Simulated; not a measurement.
# Run report: InH₂I, molecular dynamics (part 1 of 4)

System: InH₂I.
Method: RKS PBE0/def2-SVP.

It belongs to a series of runs on one base structure; here: dynamics from the start. Figures and captions count atoms from 1; the log counts them from 0 in places.

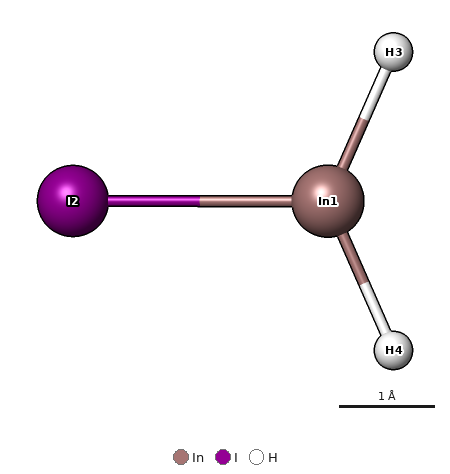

**Figure 1.** The input geometry (ball-and-stick view, seen on its broad side; atoms are numbered from 1 in the order of the input). Sticks mark near contacts. Bond lengths as drawn: H–In 1.72 Å and I–In 2.69 Å.

## Input
```yaml
crystal:
  periodic: [false, false, false]
  atoms:
    - { symbol: In, position_ang: [-0.307686, -0.035726, -0.105916] }
    - { symbol: I, position_ang: [2.22374, 0.258233, 0.765487] }
    - { symbol: H, position_ang: [-1.012624, -1.544143, 0.312219] }
    - { symbol: H, position_ang: [-0.903441, 1.321635, -0.97178] }
basis:
  gaussian: { orbitals: def2-SVP }
hamiltonian:
  xc: pbe0
md:
  timestep: 0.5
  n_steps: 500
  ensemble: nvt_langevin
  temperature: 300.0
  initial_velocities: maxwell_boltzmann
  seed: 642187
  friction: 0.02
scf:
  lower_state_search: "off"
```

Hardware: 1 thread of Arm Neoverse V1, 24 GiB of memory available, shared host.

Launched with:
```bash
dft run input.yaml --threads 1 --pin off --max-ram 2048MiB --backend cpu --events-out ev --progress --plain --runs-dir out
```

## What the program printed
```
Engine: dft, aarch64-unknown-linux-gnu
Functional definition: PBE0
  parameter a = 0.25
  parameter kappa = 0.804
  parameter beta = 0.06672455060314922
  exchange = (1 - a)*pbe_x(kappa = kappa, mu = beta*pi^2/3) + a*exact_x
  correlation = pbe_c(beta = beta)
these checks for a lower state are left out or cut short: stability, starts, cluster_reference, orbital_swaps, neighbouring_geometries, increment
847 factors; integrals over basis functions are off by at most 3.7e-4 eV
mean field evaluation 1: about -13307.6601 eV, gradient 1.3e1 eV
mean field evaluation 2: about -13307.7182 eV, gradient 1.3e1 eV
mean field evaluation 4: about -13308.2220 eV, gradient 3.7e-1 eV
mean field evaluation 8: about -13308.2378 eV, gradient 2.8e-2 eV
mean field evaluation 16: about -13308.2378 eV, gradient 5.3e-6 eV
mean field -13308.23782721 eV, -489.0687195024 hartree, gradient 5.3e-6 eV, S^2 0.000000; 0 other end points of the search recorded, 0 dependent functions left out
the calculation of the forces begins
reference -13308.23785626 eV, -489.0687205699 hartree; 24, 24 occupied and 38, 38 virtual orbitals, 847 factors
md step     0: t =     0.00 fs  T =   225.0 K  F+E_penalty+E_count = -13308.23782721 eV  E_kin = 0.116334 eV  (13 SCF iters)
these checks for a lower state are left out or cut short: stability, starts, cluster_reference, orbital_swaps, neighbouring_geometries, increment
847 factors; integrals over basis functions are off by at most 3.7e-4 eV
mean field -13308.23721674 eV, -489.0686970681 hartree, gradient 3.4e-6 eV, S^2 0.000000; 0 other end points of the search recorded, 0 dependent functions left out
the calculation of the forces begins
reference -13308.23724578 eV, -489.0686981353 hartree; 24, 24 occupied and 38, 38 virtual orbitals, 847 factors
md step     1: t =     0.50 fs  T =   218.5 K  F+E_penalty+E_count = -13308.23721674 eV  E_kin = 0.112951 eV  (21 SCF iters)
[... from here on the SCF iterations and repeated set-up lines of each step are left out, up to the last step ...]
md step     2: t =     1.00 fs  T =   185.1 K  F+E_penalty+E_count = -13308.23563695 eV  E_kin = 0.095715 eV  (21 SCF iters)
md step     3: t =     1.50 fs  T =   155.7 K  F+E_penalty+E_count = -13308.23328577 eV  E_kin = 0.080479 eV  (13 SCF iters)
md step     4: t =     2.00 fs  T =   131.2 K  F+E_penalty+E_count = -13308.23052287 eV  E_kin = 0.067822 eV  (13 SCF iters)
md step     5: t =     2.50 fs  T =   138.7 K  F+E_penalty+E_count = -13308.22766678 eV  E_kin = 0.071738 eV  (13 SCF iters)
md step     6: t =     3.00 fs  T =   133.1 K  F+E_penalty+E_count = -13308.22502710 eV  E_kin = 0.068796 eV  (13 SCF iters)
md step     7: t =     3.50 fs  T =   128.8 K  F+E_penalty+E_count = -13308.22313561 eV  E_kin = 0.066610 eV  (13 SCF iters)
md step     8: t =     4.00 fs  T =   123.7 K  F+E_penalty+E_count = -13308.22201859 eV  E_kin = 0.063952 eV  (12 SCF iters)
md step     9: t =     4.50 fs  T =   119.7 K  F+E_penalty+E_count = -13308.22119722 eV  E_kin = 0.061865 eV  (12 SCF iters)
md step    10: t =     5.00 fs  T =   147.1 K  F+E_penalty+E_count = -13308.22022473 eV  E_kin = 0.076037 eV  (12 SCF iters)
md step    11: t =     5.50 fs  T =   144.3 K  F+E_penalty+E_count = -13308.21950859 eV  E_kin = 0.074611 eV  (12 SCF iters)
md step    12: t =     6.00 fs  T =   157.2 K  F+E_penalty+E_count = -13308.21958281 eV  E_kin = 0.081277 eV  (13 SCF iters)
md step    13: t =     6.50 fs  T =   158.9 K  F+E_penalty+E_count = -13308.22036134 eV  E_kin = 0.082137 eV  (13 SCF iters)
md step    14: t =     7.00 fs  T =   165.2 K  F+E_penalty+E_count = -13308.22151357 eV  E_kin = 0.085398 eV  (12 SCF iters)
md step    15: t =     7.50 fs  T =   168.6 K  F+E_penalty+E_count = -13308.22268321 eV  E_kin = 0.087152 eV  (13 SCF iters)
md step    16: t =     8.00 fs  T =   166.4 K  F+E_penalty+E_count = -13308.22330552 eV  E_kin = 0.086023 eV  (13 SCF iters)
md step    17: t =     8.50 fs  T =   198.0 K  F+E_penalty+E_count = -13308.22361179 eV  E_kin = 0.102371 eV  (13 SCF iters)
md step    18: t =     9.00 fs  T =   226.0 K  F+E_penalty+E_count = -13308.22389544 eV  E_kin = 0.116854 eV  (13 SCF iters)
md step    19: t =     9.50 fs  T =   252.1 K  F+E_penalty+E_count = -13308.22390301 eV  E_kin = 0.130360 eV  (13 SCF iters)
md step    20: t =    10.00 fs  T =   246.3 K  F+E_penalty+E_count = -13308.22394933 eV  E_kin = 0.127351 eV  (13 SCF iters)
md step    21: t =    10.50 fs  T =   298.7 K  F+E_penalty+E_count = -13308.22382111 eV  E_kin = 0.154417 eV  (13 SCF iters)
md step    22: t =    11.00 fs  T =   288.0 K  F+E_penalty+E_count = -13308.22327266 eV  E_kin = 0.148899 eV  (13 SCF iters)
md step    23: t =    11.50 fs  T =   302.9 K  F+E_penalty+E_count = -13308.22243732 eV  E_kin = 0.156601 eV  (13 SCF iters)
md step    24: t =    12.00 fs  T =   262.2 K  F+E_penalty+E_count = -13308.22124372 eV  E_kin = 0.135568 eV  (13 SCF iters)
md step    25: t =    12.50 fs  T =   288.5 K  F+E_penalty+E_count = -13308.21960109 eV  E_kin = 0.149176 eV  (13 SCF iters)
md step    26: t =    13.00 fs  T =   321.3 K  F+E_penalty+E_count = -13308.21775406 eV  E_kin = 0.166111 eV  (12 SCF iters)
md step    27: t =    13.50 fs  T =   316.7 K  F+E_penalty+E_count = -13308.21577799 eV  E_kin = 0.163753 eV  (12 SCF iters)
md step    28: t =    14.00 fs  T =   301.0 K  F+E_penalty+E_count = -13308.21370480 eV  E_kin = 0.155639 eV  (12 SCF iters)
md step    29: t =    14.50 fs  T =   279.8 K  F+E_penalty+E_count = -13308.21194361 eV  E_kin = 0.144673 eV  (12 SCF iters)
md step    30: t =    15.00 fs  T =   257.3 K  F+E_penalty+E_count = -13308.21104608 eV  E_kin = 0.133040 eV  (12 SCF iters)
md step    31: t =    15.50 fs  T =   262.1 K  F+E_penalty+E_count = -13308.21069403 eV  E_kin = 0.135538 eV  (13 SCF iters)
md step    32: t =    16.00 fs  T =   276.5 K  F+E_penalty+E_count = -13308.21045564 eV  E_kin = 0.142986 eV  (13 SCF iters)
md step    33: t =    16.50 fs  T =   298.3 K  F+E_penalty+E_count = -13308.21076549 eV  E_kin = 0.154245 eV  (13 SCF iters)
md step    34: t =    17.00 fs  T =   279.0 K  F+E_penalty+E_count = -13308.21112833 eV  E_kin = 0.144240 eV  (13 SCF iters)
md step    35: t =    17.50 fs  T =   267.7 K  F+E_penalty+E_count = -13308.21118417 eV  E_kin = 0.138394 eV  (13 SCF iters)
md step    36: t =    18.00 fs  T =   256.5 K  F+E_penalty+E_count = -13308.21043281 eV  E_kin = 0.132611 eV  (13 SCF iters)
md step    37: t =    18.50 fs  T =   255.6 K  F+E_penalty+E_count = -13308.20866003 eV  E_kin = 0.132161 eV  (13 SCF iters)
md step    38: t =    19.00 fs  T =   238.4 K  F+E_penalty+E_count = -13308.20617869 eV  E_kin = 0.123273 eV  (13 SCF iters)
md step    39: t =    19.50 fs  T =   229.0 K  F+E_penalty+E_count = -13308.20317261 eV  E_kin = 0.118387 eV  (12 SCF iters)
md step    40: t =    20.00 fs  T =   213.8 K  F+E_penalty+E_count = -13308.20005921 eV  E_kin = 0.110518 eV  (12 SCF iters)
md step    41: t =    20.50 fs  T =   203.0 K  F+E_penalty+E_count = -13308.19678417 eV  E_kin = 0.104969 eV  (12 SCF iters)
md step    42: t =    21.00 fs  T =   222.8 K  F+E_penalty+E_count = -13308.19312543 eV  E_kin = 0.115216 eV  (12 SCF iters)
md step    43: t =    21.50 fs  T =   238.4 K  F+E_penalty+E_count = -13308.18991080 eV  E_kin = 0.123286 eV  (12 SCF iters)
md step    44: t =    22.00 fs  T =   184.7 K  F+E_penalty+E_count = -13308.18840091 eV  E_kin = 0.095510 eV  (13 SCF iters)
md step    45: t =    22.50 fs  T =   166.4 K  F+E_penalty+E_count = -13308.18801234 eV  E_kin = 0.086038 eV  (13 SCF iters)
md step    46: t =    23.00 fs  T =   207.3 K  F+E_penalty+E_count = -13308.18756954 eV  E_kin = 0.107159 eV  (21 SCF iters)
md step    47: t =    23.50 fs  T =   198.2 K  F+E_penalty+E_count = -13308.18705172 eV  E_kin = 0.102453 eV  (21 SCF iters)
md step    48: t =    24.00 fs  T =   190.7 K  F+E_penalty+E_count = -13308.18724300 eV  E_kin = 0.098624 eV  (21 SCF iters)
md step    49: t =    24.50 fs  T =   186.3 K  F+E_penalty+E_count = -13308.18859927 eV  E_kin = 0.096341 eV  (21 SCF iters)
md step    50: t =    25.00 fs  T =   211.0 K  F+E_penalty+E_count = -13308.19103280 eV  E_kin = 0.109113 eV  (20 SCF iters)
md step    51: t =    25.50 fs  T =   180.1 K  F+E_penalty+E_count = -13308.19400797 eV  E_kin = 0.093106 eV  (20 SCF iters)
md step    52: t =    26.00 fs  T =   195.3 K  F+E_penalty+E_count = -13308.19702672 eV  E_kin = 0.100988 eV  (21 SCF iters)
md step    53: t =    26.50 fs  T =   176.2 K  F+E_penalty+E_count = -13308.20039821 eV  E_kin = 0.091098 eV  (21 SCF iters)
md step    54: t =    27.00 fs  T =   243.0 K  F+E_penalty+E_count = -13308.20362870 eV  E_kin = 0.125659 eV  (21 SCF iters)
md step    55: t =    27.50 fs  T =   231.5 K  F+E_penalty+E_count = -13308.20618664 eV  E_kin = 0.119693 eV  (20 SCF iters)
md step    56: t =    28.00 fs  T =   242.8 K  F+E_penalty+E_count = -13308.20791067 eV  E_kin = 0.125541 eV  (20 SCF iters)
md step    57: t =    28.50 fs  T =   221.6 K  F+E_penalty+E_count = -13308.20823219 eV  E_kin = 0.114584 eV  (21 SCF iters)
md step    58: t =    29.00 fs  T =   265.6 K  F+E_penalty+E_count = -13308.20768150 eV  E_kin = 0.137308 eV  (21 SCF iters)
md step    59: t =    29.50 fs  T =   256.8 K  F+E_penalty+E_count = -13308.20641325 eV  E_kin = 0.132773 eV  (21 SCF iters)
md step    60: t =    30.00 fs  T =   256.6 K  F+E_penalty+E_count = -13308.20332195 eV  E_kin = 0.132647 eV  (21 SCF iters)
md step    61: t =    30.50 fs  T =   296.0 K  F+E_penalty+E_count = -13308.19849798 eV  E_kin = 0.153023 eV  (21 SCF iters)
md step    62: t =    31.00 fs  T =   267.3 K  F+E_penalty+E_count = -13308.19339391 eV  E_kin = 0.138196 eV  (21 SCF iters)
md step    63: t =    31.50 fs  T =   236.7 K  F+E_penalty+E_count = -13308.18919482 eV  E_kin = 0.122371 eV  (13 SCF iters)
md step    64: t =    32.00 fs  T =   222.6 K  F+E_penalty+E_count = -13308.18703488 eV  E_kin = 0.115105 eV  (13 SCF iters)
md step    65: t =    32.50 fs  T =   251.5 K  F+E_penalty+E_count = -13308.18687608 eV  E_kin = 0.130039 eV  (13 SCF iters)
md step    66: t =    33.00 fs  T =   259.4 K  F+E_penalty+E_count = -13308.18996966 eV  E_kin = 0.134111 eV  (13 SCF iters)
md step    67: t =    33.50 fs  T =   250.7 K  F+E_penalty+E_count = -13308.19660013 eV  E_kin = 0.129607 eV  (21 SCF iters)
md step    68: t =    34.00 fs  T =   250.4 K  F+E_penalty+E_count = -13308.20420071 eV  E_kin = 0.129456 eV  (21 SCF iters)
md step    69: t =    34.50 fs  T =   257.8 K  F+E_penalty+E_count = -13308.21076218 eV  E_kin = 0.133277 eV  (21 SCF iters)
md step    70: t =    35.00 fs  T =   259.2 K  F+E_penalty+E_count = -13308.21642724 eV  E_kin = 0.134000 eV  (20 SCF iters)
md step    71: t =    35.50 fs  T =   246.4 K  F+E_penalty+E_count = -13308.22092588 eV  E_kin = 0.127390 eV  (20 SCF iters)
md step    72: t =    36.00 fs  T =   290.7 K  F+E_penalty+E_count = -13308.22374314 eV  E_kin = 0.150306 eV  (20 SCF iters)
md step    73: t =    36.50 fs  T =   273.2 K  F+E_penalty+E_count = -13308.22453322 eV  E_kin = 0.141275 eV  (20 SCF iters)
md step    74: t =    37.00 fs  T =   259.9 K  F+E_penalty+E_count = -13308.22305987 eV  E_kin = 0.134386 eV  (20 SCF iters)
md step    75: t =    37.50 fs  T =   278.5 K  F+E_penalty+E_count = -13308.21972000 eV  E_kin = 0.144002 eV  (20 SCF iters)
md step    76: t =    38.00 fs  T =   234.7 K  F+E_penalty+E_count = -13308.21551462 eV  E_kin = 0.121326 eV  (21 SCF iters)
md step    77: t =    38.50 fs  T =   243.6 K  F+E_penalty+E_count = -13308.21146493 eV  E_kin = 0.125948 eV  (13 SCF iters)
md step    78: t =    39.00 fs  T =   247.9 K  F+E_penalty+E_count = -13308.20707604 eV  E_kin = 0.128172 eV  (13 SCF iters)
md step    79: t =    39.50 fs  T =   222.4 K  F+E_penalty+E_count = -13308.20149461 eV  E_kin = 0.114973 eV  (13 SCF iters)
md step    80: t =    40.00 fs  T =   231.3 K  F+E_penalty+E_count = -13308.19635699 eV  E_kin = 0.119608 eV  (13 SCF iters)
md step    81: t =    40.50 fs  T =   192.3 K  F+E_penalty+E_count = -13308.19216660 eV  E_kin = 0.099405 eV  (13 SCF iters)
md step    82: t =    41.00 fs  T =   176.3 K  F+E_penalty+E_count = -13308.18773338 eV  E_kin = 0.091146 eV  (13 SCF iters)
md step    83: t =    41.50 fs  T =   188.9 K  F+E_penalty+E_count = -13308.18378071 eV  E_kin = 0.097672 eV  (13 SCF iters)
md step    84: t =    42.00 fs  T =   177.9 K  F+E_penalty+E_count = -13308.18064918 eV  E_kin = 0.091997 eV  (13 SCF iters)
md step    85: t =    42.50 fs  T =   181.2 K  F+E_penalty+E_count = -13308.17845456 eV  E_kin = 0.093710 eV  (13 SCF iters)
md step    86: t =    43.00 fs  T =   172.0 K  F+E_penalty+E_count = -13308.17781852 eV  E_kin = 0.088939 eV  (13 SCF iters)
md step    87: t =    43.50 fs  T =   187.9 K  F+E_penalty+E_count = -13308.17915798 eV  E_kin = 0.097171 eV  (13 SCF iters)
md step    88: t =    44.00 fs  T =   207.4 K  F+E_penalty+E_count = -13308.18288699 eV  E_kin = 0.107246 eV  (13 SCF iters)
md step    89: t =    44.50 fs  T =   226.0 K  F+E_penalty+E_count = -13308.18805974 eV  E_kin = 0.116829 eV  (21 SCF iters)
md step    90: t =    45.00 fs  T =   240.0 K  F+E_penalty+E_count = -13308.19314082 eV  E_kin = 0.124098 eV  (20 SCF iters)
md step    91: t =    45.50 fs  T =   249.6 K  F+E_penalty+E_count = -13308.19728994 eV  E_kin = 0.129061 eV  (20 SCF iters)
md step    92: t =    46.00 fs  T =   256.3 K  F+E_penalty+E_count = -13308.19980498 eV  E_kin = 0.132511 eV  (20 SCF iters)
md step    93: t =    46.50 fs  T =   265.5 K  F+E_penalty+E_count = -13308.20048255 eV  E_kin = 0.137290 eV  (20 SCF iters)
md step    94: t =    47.00 fs  T =   230.8 K  F+E_penalty+E_count = -13308.19920974 eV  E_kin = 0.119316 eV  (19 SCF iters)
md step    95: t =    47.50 fs  T =   226.9 K  F+E_penalty+E_count = -13308.19582983 eV  E_kin = 0.117316 eV  (19 SCF iters)
md step    96: t =    48.00 fs  T =   199.8 K  F+E_penalty+E_count = -13308.19105072 eV  E_kin = 0.103290 eV  (19 SCF iters)
md step    97: t =    48.50 fs  T =   172.5 K  F+E_penalty+E_count = -13308.18565599 eV  E_kin = 0.089173 eV  (19 SCF iters)
md step    98: t =    49.00 fs  T =   158.8 K  F+E_penalty+E_count = -13308.18030215 eV  E_kin = 0.082126 eV  (20 SCF iters)
md step    99: t =    49.50 fs  T =   138.9 K  F+E_penalty+E_count = -13308.17669603 eV  E_kin = 0.071827 eV  (13 SCF iters)
md step   100: t =    50.00 fs  T =   169.9 K  F+E_penalty+E_count = -13308.17541203 eV  E_kin = 0.087849 eV  (12 SCF iters)
md step   101: t =    50.50 fs  T =   193.4 K  F+E_penalty+E_count = -13308.17598330 eV  E_kin = 0.099995 eV  (12 SCF iters)
md step   102: t =    51.00 fs  T =   229.0 K  F+E_penalty+E_count = -13308.17821254 eV  E_kin = 0.118424 eV  (13 SCF iters)
md step   103: t =    51.50 fs  T =   212.1 K  F+E_penalty+E_count = -13308.18097639 eV  E_kin = 0.109649 eV  (20 SCF iters)
md step   104: t =    52.00 fs  T =   229.5 K  F+E_penalty+E_count = -13308.18348357 eV  E_kin = 0.118669 eV  (20 SCF iters)
md step   105: t =    52.50 fs  T =   235.8 K  F+E_penalty+E_count = -13308.18559771 eV  E_kin = 0.121901 eV  (20 SCF iters)
md step   106: t =    53.00 fs  T =   238.0 K  F+E_penalty+E_count = -13308.18718429 eV  E_kin = 0.123055 eV  (20 SCF iters)
md step   107: t =    53.50 fs  T =   260.6 K  F+E_penalty+E_count = -13308.18782219 eV  E_kin = 0.134724 eV  (21 SCF iters)
md step   108: t =    54.00 fs  T =   281.4 K  F+E_penalty+E_count = -13308.18714735 eV  E_kin = 0.145506 eV  (21 SCF iters)
md step   109: t =    54.50 fs  T =   316.9 K  F+E_penalty+E_count = -13308.18505579 eV  E_kin = 0.163856 eV  (20 SCF iters)
md step   110: t =    55.00 fs  T =   313.1 K  F+E_penalty+E_count = -13308.18186386 eV  E_kin = 0.161905 eV  (20 SCF iters)
md step   111: t =    55.50 fs  T =   301.1 K  F+E_penalty+E_count = -13308.17776735 eV  E_kin = 0.155700 eV  (21 SCF iters)
md step   112: t =    56.00 fs  T =   302.7 K  F+E_penalty+E_count = -13308.17287921 eV  E_kin = 0.156511 eV  (21 SCF iters)
md step   113: t =    56.50 fs  T =   312.9 K  F+E_penalty+E_count = -13308.16785722 eV  E_kin = 0.161786 eV  (21 SCF iters)
md step   114: t =    57.00 fs  T =   295.6 K  F+E_penalty+E_count = -13308.16289214 eV  E_kin = 0.152832 eV  (13 SCF iters)
md step   115: t =    57.50 fs  T =   290.3 K  F+E_penalty+E_count = -13308.15882050 eV  E_kin = 0.150114 eV  (13 SCF iters)
md step   116: t =    58.00 fs  T =   285.6 K  F+E_penalty+E_count = -13308.15605754 eV  E_kin = 0.147657 eV  (13 SCF iters)
md step   117: t =    58.50 fs  T =   257.6 K  F+E_penalty+E_count = -13308.15382714 eV  E_kin = 0.133164 eV  (13 SCF iters)
md step   118: t =    59.00 fs  T =   275.9 K  F+E_penalty+E_count = -13308.15319708 eV  E_kin = 0.142662 eV  (12 SCF iters)
md step   119: t =    59.50 fs  T =   293.6 K  F+E_penalty+E_count = -13308.15439952 eV  E_kin = 0.151792 eV  (12 SCF iters)
md step   120: t =    60.00 fs  T =   283.9 K  F+E_penalty+E_count = -13308.15731361 eV  E_kin = 0.146769 eV  (13 SCF iters)
md step   121: t =    60.50 fs  T =   317.0 K  F+E_penalty+E_count = -13308.16203243 eV  E_kin = 0.163924 eV  (13 SCF iters)
md step   122: t =    61.00 fs  T =   314.5 K  F+E_penalty+E_count = -13308.16762502 eV  E_kin = 0.162629 eV  (13 SCF iters)
md step   123: t =    61.50 fs  T =   314.6 K  F+E_penalty+E_count = -13308.17345252 eV  E_kin = 0.162652 eV  (21 SCF iters)
md step   124: t =    62.00 fs  T =   348.0 K  F+E_penalty+E_count = -13308.17895650 eV  E_kin = 0.179951 eV  (21 SCF iters)
md step   125: t =    62.50 fs  T =   311.4 K  F+E_penalty+E_count = -13308.18346576 eV  E_kin = 0.161014 eV  (21 SCF iters)
md step   126: t =    63.00 fs  T =   329.0 K  F+E_penalty+E_count = -13308.18626265 eV  E_kin = 0.170111 eV  (20 SCF iters)
md step   127: t =    63.50 fs  T =   330.3 K  F+E_penalty+E_count = -13308.18683354 eV  E_kin = 0.170785 eV  (20 SCF iters)
md step   128: t =    64.00 fs  T =   283.2 K  F+E_penalty+E_count = -13308.18520466 eV  E_kin = 0.146434 eV  (20 SCF iters)
md step   129: t =    64.50 fs  T =   301.2 K  F+E_penalty+E_count = -13308.18099389 eV  E_kin = 0.155749 eV  (20 SCF iters)
md step   130: t =    65.00 fs  T =   273.4 K  F+E_penalty+E_count = -13308.17372277 eV  E_kin = 0.141366 eV  (20 SCF iters)
md step   131: t =    65.50 fs  T =   264.1 K  F+E_penalty+E_count = -13308.16422641 eV  E_kin = 0.136529 eV  (20 SCF iters)
md step   132: t =    66.00 fs  T =   225.8 K  F+E_penalty+E_count = -13308.15418295 eV  E_kin = 0.116752 eV  (20 SCF iters)
md step   133: t =    66.50 fs  T =   224.2 K  F+E_penalty+E_count = -13308.14458161 eV  E_kin = 0.115897 eV  (21 SCF iters)
md step   134: t =    67.00 fs  T =   207.6 K  F+E_penalty+E_count = -13308.13507896 eV  E_kin = 0.107360 eV  (21 SCF iters)
md step   135: t =    67.50 fs  T =   200.2 K  F+E_penalty+E_count = -13308.12761503 eV  E_kin = 0.103530 eV  (13 SCF iters)
md step   136: t =    68.00 fs  T =   168.5 K  F+E_penalty+E_count = -13308.12336399 eV  E_kin = 0.087104 eV  (13 SCF iters)
md step   137: t =    68.50 fs  T =   175.4 K  F+E_penalty+E_count = -13308.12374805 eV  E_kin = 0.090705 eV  (12 SCF iters)
md step   138: t =    69.00 fs  T =   165.7 K  F+E_penalty+E_count = -13308.12917899 eV  E_kin = 0.085679 eV  (13 SCF iters)
md step   139: t =    69.50 fs  T =   181.8 K  F+E_penalty+E_count = -13308.13670461 eV  E_kin = 0.093974 eV  (21 SCF iters)
md step   140: t =    70.00 fs  T =   206.8 K  F+E_penalty+E_count = -13308.14441043 eV  E_kin = 0.106900 eV  (21 SCF iters)
md step   141: t =    70.50 fs  T =   242.7 K  F+E_penalty+E_count = -13308.15280852 eV  E_kin = 0.125490 eV  (20 SCF iters)
md step   142: t =    71.00 fs  T =   235.4 K  F+E_penalty+E_count = -13308.16096272 eV  E_kin = 0.121710 eV  (20 SCF iters)
md step   143: t =    71.50 fs  T =   247.8 K  F+E_penalty+E_count = -13308.16659148 eV  E_kin = 0.128111 eV  (20 SCF iters)
md step   144: t =    72.00 fs  T =   270.3 K  F+E_penalty+E_count = -13308.17036400 eV  E_kin = 0.139763 eV  (20 SCF iters)
md step   145: t =    72.50 fs  T =   275.8 K  F+E_penalty+E_count = -13308.17293117 eV  E_kin = 0.142621 eV  (20 SCF iters)
md step   146: t =    73.00 fs  T =   277.3 K  F+E_penalty+E_count = -13308.17371697 eV  E_kin = 0.143375 eV  (20 SCF iters)
md step   147: t =    73.50 fs  T =   288.0 K  F+E_penalty+E_count = -13308.17279575 eV  E_kin = 0.148889 eV  (20 SCF iters)
md step   148: t =    74.00 fs  T =   317.7 K  F+E_penalty+E_count = -13308.17032371 eV  E_kin = 0.164238 eV  (20 SCF iters)
md step   149: t =    74.50 fs  T =   301.0 K  F+E_penalty+E_count = -13308.16694398 eV  E_kin = 0.155616 eV  (20 SCF iters)
md step   150: t =    75.00 fs  T =   247.6 K  F+E_penalty+E_count = -13308.16344361 eV  E_kin = 0.128027 eV  (21 SCF iters)
```

The PBE0/def2-SVP dynamics run behind this (4 atoms in its input) took 17 min on one thread of Arm Neoverse V1. The machine was shared, so the time is rough. The program was a development build.
